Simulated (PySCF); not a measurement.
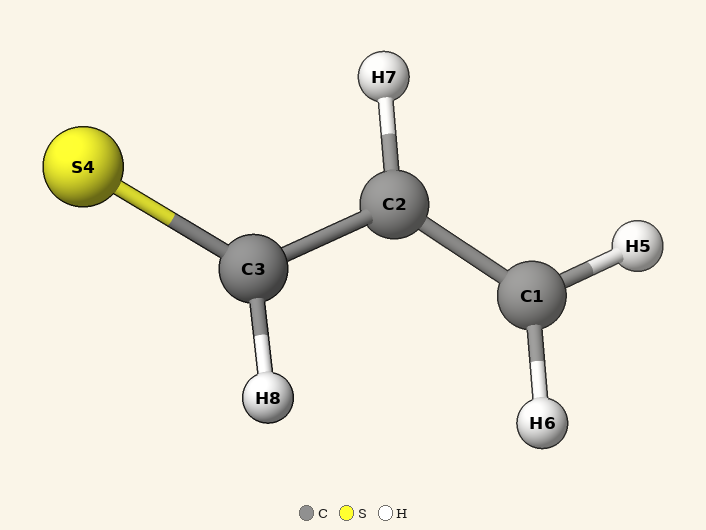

Atoms carry their numbers in the input. Computed geometry: PBE0-D3(BJ)/def2-SVP optimisation. No frequency run is at hand to confirm it as a minimum.

Give these bond angles: C2–C1–H5, C2–C1–H6, H5–C1–H6, C1–C2–C3, C1–C2–H7, C3–C2–H7, C2–C3–S4, C2–C3–H8, S4–C3–H8.

```
   angle  degrees
C2–C1–H5    121.7
C2–C1–H6    121.1
H5–C1–H6    117.2
C1–C2–C3    122.2
C1–C2–H7    121.2
C3–C2–H7    116.6
C2–C3–S4    125.2
C2–C3–H8    114.9
S4–C3–H8    120.0
```

Run time: the PBE0-D3(BJ)/def2-SVP geometry optimisation behind this (8 atoms in its input) took 22 s on one thread (processor not recorded).
